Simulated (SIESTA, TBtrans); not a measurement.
# Transport through 7 atomic layers of Ge(001) between NiSi2(001) leads (relaxed at zero bias, lead layers held), part 3 of 3

A study of how the conductance of 7 atomic layers of Ge(001) between NiSi2(001) leads (relaxed at zero bias, lead layers held) changes with the level of theory. The current runs along the third cell vector; the first and last atoms are layers of the leads.

SIESTA 5.4.2 and TBtrans 5.4.2; PBE, numerical atomic orbitals (DZP), PseudoDojo norm-conserving files converted to PSML; other levels are named step by step (the session's first sound run).

So far, conductance (G₀): step 5 (transmission at zero bias, case PBE, DZP, periodic) 0.182. Also open channels of the lead: step 5 0.984.

### 6. Self-consistent junction, 0 V, case basis SZP

This step: PBE, numerical atomic orbitals (SZP), PseudoDojo norm-conserving files converted to PSML; periodic run of the junction (SIESTA 5.4.2).

Changed here: basis SZP. A smaller basis is cheaper as a rule and a larger one more complete; the conductance shows what that is worth. The electrode was run again at this level first.

DEV.fdf

```
SystemLabel DEV
NumberOfAtoms 45
NumberOfSpecies 3
%block ChemicalSpeciesLabel
  1 28 Ni
  2 14 Si
  3 32 Ge
%endblock ChemicalSpeciesLabel
LatticeConstant 1.0 Ang
%block LatticeVectors
  3.846661 0.000000 0.000000
  0.000000 3.846661 0.000000
  0.000000 0.000000 44.632000
%endblock LatticeVectors
AtomicCoordinatesFormat Ang
%block AtomicCoordinatesAndAtomicSpecies
  0.000000 0.000000 0.680000 1
  1.923330 0.000000 2.040000 2
  0.000000 1.923330 2.040000 2
  1.923330 1.923330 3.400000 1
  1.923330 0.000000 4.760000 2
  0.000000 1.923330 4.760000 2
  0.000000 0.000000 6.120000 1
  1.923330 0.000000 7.480000 2
  0.000000 1.923330 7.480000 2
  1.923330 1.923330 8.840000 1
  1.923330 0.000000 10.200000 2
  0.000000 1.923330 10.200000 2
  -0.000000 -0.000000 11.508282 1
  1.923330 -0.000000 12.821080 2
  -0.000000 1.923330 12.823559 2
  1.923330 1.923332 14.145612 1
  1.923333 0.000002 15.383001 2
  0.000000 1.923330 15.540298 2
  0.000000 -0.000001 17.146588 3
  1.923331 0.000000 18.749752 3
  1.923331 1.923331 20.200103 3
  0.000000 1.923331 21.634563 3
  -0.000001 -0.000002 23.071324 3
  1.923329 0.000000 24.522372 3
  1.923330 1.923331 26.130364 3
  1.923336 0.000000 27.901882 2
  -0.000001 1.923337 27.738771 2
  0.000007 0.000019 29.141308 1
  1.923334 -0.000000 30.484420 2
  -0.000000 1.923338 30.483512 2
  1.923330 1.923331 31.811504 1
  1.923331 0.000000 33.131785 2
  -0.000000 1.923331 33.129698 2
  0.000000 0.000000 34.432000 1
  1.923330 0.000000 35.792000 2
  0.000000 1.923330 35.792000 2
  1.923330 1.923330 37.152000 1
  1.923330 0.000000 38.512000 2
  0.000000 1.923330 38.512000 2
  0.000000 0.000000 39.872000 1
  1.923330 0.000000 41.232000 2
  0.000000 1.923330 41.232000 2
  1.923330 1.923330 42.592000 1
  1.923330 0.000000 43.952000 2
  0.000000 1.923330 43.952000 2
%endblock AtomicCoordinatesAndAtomicSpecies
XC.Functional GGA
XC.Authors PBE
PAO.BasisSize SZP
PAO.EnergyShift 0.01 Ry
PAO.SplitNorm 0.15
Mesh.Cutoff 300 Ry
ElectronicTemperature 300 K
Spin non-polarized
MaxSCFIterations 200
SCF.MustConverge true
SCF.DM.Tolerance 0.0001
SCF.H.Tolerance 0.001 eV
SCF.Mixer.Method Pulay
SCF.Mixer.Weight 0.05
SCF.Mixer.History 10
WriteMullikenPop 1
%block kgrid.MonkhorstPack
  8 0 0 0.0
  0 8 0 0.0
  0 0 2 0.0
%endblock kgrid.MonkhorstPack
%block TS.Elecs
  Left
  Right
%endblock TS.Elecs
%block TS.Elec.Left
  HS ELEC.TSHS
  DM-init bulk
  chemical-potential Left
  semi-inf-direction -A3
  electrode-position 1
  bulk true
  Eta 0.0001 eV
  Out-of-core true
  tbt.Out-of-core false
%endblock TS.Elec.Left
%block TS.Elec.Right
  HS ELEC.TSHS
  DM-init bulk
  chemical-potential Right
  semi-inf-direction +A3
  electrode-position end -1
  bulk true
  Eta 0.0001 eV
  Out-of-core true
  tbt.Out-of-core false
%endblock TS.Elec.Right
%block TS.ChemPots
  Left
  Right
%endblock TS.ChemPots
%block TS.ChemPot.Left
  mu V/2
  contour.eq
    begin
      C-Left
      T-Left
    end
%endblock TS.ChemPot.Left
%block TS.Contour.C-Left
  part circle
  from -130.0 eV + V/2 to -10 kT + V/2
  points 40
  method g-legendre
%endblock TS.Contour.C-Left
%block TS.Contour.T-Left
  part tail
  from prev to inf
  points 10
  method g-fermi
%endblock TS.Contour.T-Left
%block TS.ChemPot.Right
  mu -V/2
  contour.eq
    begin
      C-Right
      T-Right
    end
%endblock TS.ChemPot.Right
%block TS.Contour.C-Right
  part circle
  from -130.0 eV - V/2 to -10 kT - V/2
  points 40
  method g-legendre
%endblock TS.Contour.C-Right
%block TS.Contour.T-Right
  part tail
  from prev to inf
  points 10
  method g-fermi
%endblock TS.Contour.T-Right
TS.Elecs.Neglect.Principal true
TS.Contours.Eq.Pole 2.5 eV
%block TS.Contours.nEq
  neq
%endblock TS.Contours.nEq
%block TS.Contour.nEq.neq
  part line
  from -|V|/2 - 5 kT to |V|/2 + 5 kT
  delta 0.02 eV
  method mid-rule
%endblock TS.Contour.nEq.neq
Diag.ParallelOverK true
SaveElectrostaticPotential true
DM.UseSaveDM true
SolutionMethod diagon
TS.HS.Save true
```

Run with:

```
$ OMP_NUM_THREADS=1 mpirun -n 8 siesta DEV.fdf > szp.scf0.out
```

The log of the run:

```text
[...]
initatomlists: Number of atoms, orbitals, and projectors:     45   488   810
siesta: k-grid: Number of k-points = 77
Attempting to read DM from file... Failed...
InitMesh: MESH = 48 x 48 x 480 = 1105920
[...]
iscf     Eharris(eV)        E_KS(eV)     FreeEng(eV)     dDmax    Ef(eV) dHmax(eV)
[...]
scf:   26   -74768.760368   -74768.760368   -74768.791405  0.000049 -3.615711  0.001634
   scf:   27   -74768.760367   -74768.760368   -74768.791406  0.000059 -3.615599  0.001681
   scf:   28   -74768.760366   -74768.760367   -74768.791407  0.000031 -3.615522  0.001199
   scf:   29   -74768.760366   -74768.760367   -74768.791407  0.000012 -3.615489  0.000520
[...]
SCF Convergence by DM+H criterion
max |DM_out - DM_in|         :     0.0000124735
max |H_out - H_in|      (eV) :     0.0005202363
SCF cycle converged after 29 iterations
siesta:         Total =  -74768.760367
siesta:         Fermi =      -3.615489
Job completed
```

Run time: 2.8 min. Hardware: 8 MPI ranks of Arm Neoverse V2, shared host; peak memory 2.6 GiB.

This step gave:

```
free energy  : -74768.7914 eV
Fermi energy : -3.615 eV
orbitals     : 488
lead step    : -0.05152 eV
```

Counted from each run's Fermi level, the end layer's on-site energies lie 0.052 eV from those of the bulk electrode, a step that scatters a little. The largest force on an atom between the electrode layers is 0.58 eV/Å.

### 7. Transmission at zero bias, case basis SZP

This step: PBE, numerical atomic orbitals (SZP), PseudoDojo norm-conserving files converted to PSML; Hamiltonian of the periodic cell between leads' self-energies (TBtrans 5.4.2).

TBT.fdf

```
TS.Voltage 0 eV
TBT.HS DEV.TSHS
%block TBT.k
  14 0 0 0.0
  0 14 0 0.0
  0 0 1 0.0
%endblock TBT.k
%block TBT.Contour.line
  from -1.02 eV to 1.02 eV
  delta 0.04 eV
  method mid-rule
%endblock TBT.Contour.line
TBT.T.Bulk true
TBT.DOS.Gf true
TBT.T.Eig 0
TBT.Elecs.Eta 0.0001 eV
%include DEV.fdf
```

Run with:

```
$ OMP_NUM_THREADS=1 mpirun -n 8 tbtrans TBT.fdf > szp.tbt0.out
```

The log of the run:

```text
[set-up: chosen lines alone; mixer, timer, moment and ruler lines and repeats of a warning are left out throughout]
                           *  WELCOME TO TBtrans  *
reinit: Reading from file TBT.fdf
reinit: System Label: DEV
tbt: Number of transport k-points = 100
tbt: Electronic temperature (reference)             =  300.0000 K
tbt: No applied bias
tbt:           >> Electrodes <<
tbt: >> Left
tbt:   Chemical shift                               =    0.000000 eV
tbt:   Electronic temperature                       =  300.000000 K
[...]
tbt:   Electronic temperature                       =  300.000000 K
tbt:   Electrode self-energy imaginary Eta          =  0.1000E-03 eV
ts:              >> TBtrans contour <<
 Left principal cell is perfect!
 Right principal cell is perfect!
Region (21): [A]-device
  [ 13 -- 33 ]
  [ 1 -- 12 ]
  [ 13 -- 19 ]
  [ 34 -- 45 ]
  [ 26 -- 33 ]
Region (4): [TRI] device region
tbt: [memory] sum of electrode and sparse: 17.602 MB
tbt: Estimated file size of DEV.TBT.nc: 9.562 MB
[...]
Currents (ensure entire Fermi function window):
Left -> Right, V [V] / I [A]:  0.00000     V /  0.00000     A
Left -> Right, V [V] / P [W]:  0.00000     V /  0.00000     W
```

Elapsed: 99 s, on 8 MPI ranks; peak memory 0.46 GiB.

Numbers from this step:

```
transmission at the Fermi level : 0.1896
open channels of the lead       : 1.025
conductance                     : 0.1831 G₀
conductance per area            : 9.59e13 S/m²
```

One spin. Table of transmission by energy, zero at the Fermi level:

```
energy (eV)  transmission
     -1.000         0.358
     -0.840         0.306
     -0.680         0.277
     -0.520         0.197
     -0.400         0.161
     -0.240         0.160
     -0.160         0.214
     -0.080         0.172
      0.000         0.190
      0.040         0.195
      0.080         0.171
      0.240         0.155
      0.400         0.219
      0.440         0.243
      0.520         0.211
      0.680         0.254
      0.800         0.302
      0.840         0.282
      1.000         0.288
```

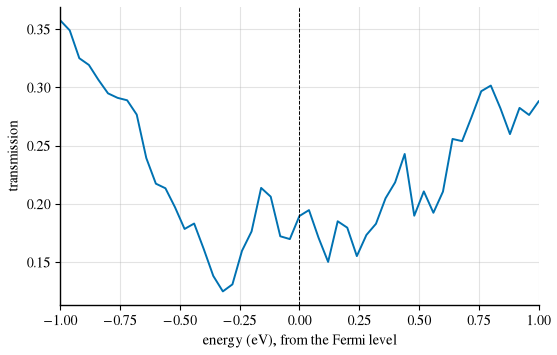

Transmission, plotted against energy.

The conductance is 0.183 G0, 0.58 % over that of the case PBE, DZP, periodic. Per area that is a resistance of 0.0104 Ω µm², or 8.52 fΩ m² once the contact resistance of the lead's 1.003 channels (thermal mean) is taken off.

### 8. Levels compared

This step: transmission of one junction over levels of basis, functional and code, with cost (SIESTA post-processed).

The levels are set side by side. They share one geometry, unless a row names other leads, so they differ by the settings that each row names.

Times from shared hosts. Ladder, by row:

| level | program | T at E_F, sum over listed spins | conductance (G0) | r.m.s. of T(E) from the first row | core-minutes, all zero-bias steps |
| --- | --- | --- | --- | --- | --- |
| PBE, DZP, periodic | TBtrans | 0.1772 | 0.1821 | 0 | 94.44 |
| basis SZP | TBtrans | 0.1896 | 0.1831 | 0.01872 | 37.56 |

1e-10 stands for smaller values and for energies where a level's lead has no channel. Transmission against energy, zero at the Fermi level:

| energy (eV) | PBE, DZP, periodic | basis SZP |
| --- | --- | --- |
| -1.000 | 0.359 | 0.358 |
| -0.840 | 0.322 | 0.306 |
| -0.680 | 0.291 | 0.277 |
| -0.520 | 0.202 | 0.197 |
| -0.400 | 0.174 | 0.161 |
| -0.240 | 0.170 | 0.160 |
| -0.160 | 0.253 | 0.214 |
| -0.080 | 0.197 | 0.172 |
| 0.000 | 0.177 | 0.190 |
| 0.080 | 0.160 | 0.171 |
| 0.240 | 0.194 | 0.155 |
| 0.400 | 0.219 | 0.219 |
| 0.520 | 0.209 | 0.211 |
| 0.680 | 0.288 | 0.254 |
| 0.720 | 0.330 | 0.275 |
| 0.840 | 0.299 | 0.282 |
| 1.000 | 0.298 | 0.288 |

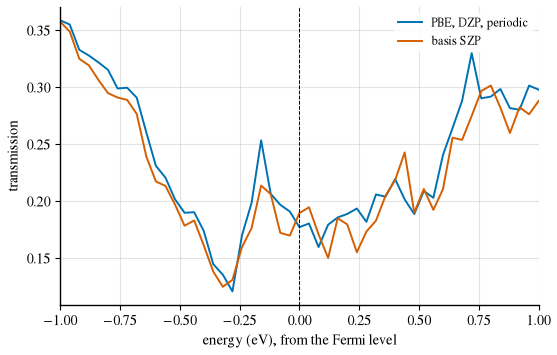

Transmission, plotted against energy.

### 9. What came out

```json
{
 "conductance, PBE, DZP, periodic": "0.182 G₀",
 "conductance, basis SZP": "0.183 G₀",
 "largest force component left on a free atom in the relaxation shown, at its settings": "0.0855 eV/Å"
}
```

In words: The conductance is 0.182 G0 by PBE, DZP, periodic and spans 0.182 (PBE, DZP, periodic) to 0.183 G0 (basis SZP) over the 2 levels of the ladder counted here; side tests aren't counted. So the choice hardly matters here. In the case PBE, DZP, periodic the junction passes 18 % of what the lead's channels allow. Among rungs that give a conductance the cost spans 38 to 94 core-minutes on shared hosts, where costs within about 30 % count as alike and the number of cycles enters too; among the ladder's rungs the cheapest within 10 % of the conductance by PBE, DZP, periodic is basis SZP, a match at the Fermi level that need not hold over the whole curve. In the case PBE, DZP, periodic T(E) doesn't run one way near the Fermi level; it lies from 0.16 to 0.20 within 0.08 eV. The transverse mesh and the energy step were not refined, so the conductance is not shown to be converged. The barrier is strained to the lead's lattice, with one termination and registry; semilocal functionals give it too small a gap. Of the session's 8 records, 1 is not shown: repeated electrode runs and relaxations, cycles of the same form as earlier ones, some side tests of settings, or summaries that rest on unsound runs.

[Logs are printed without paths, hosts, clocks, repeated set-up lines and the standing remarks that a program may print on its own settings, such as how far it seeks lower states.]

[Hosts, paths, dates, database ids (printed as entryN), source tags and the programs' standing remarks are cut or masked in the printed files.]

[The hand estimate by Mott's formula is printed only where it lies within 25 % of the full integral.]
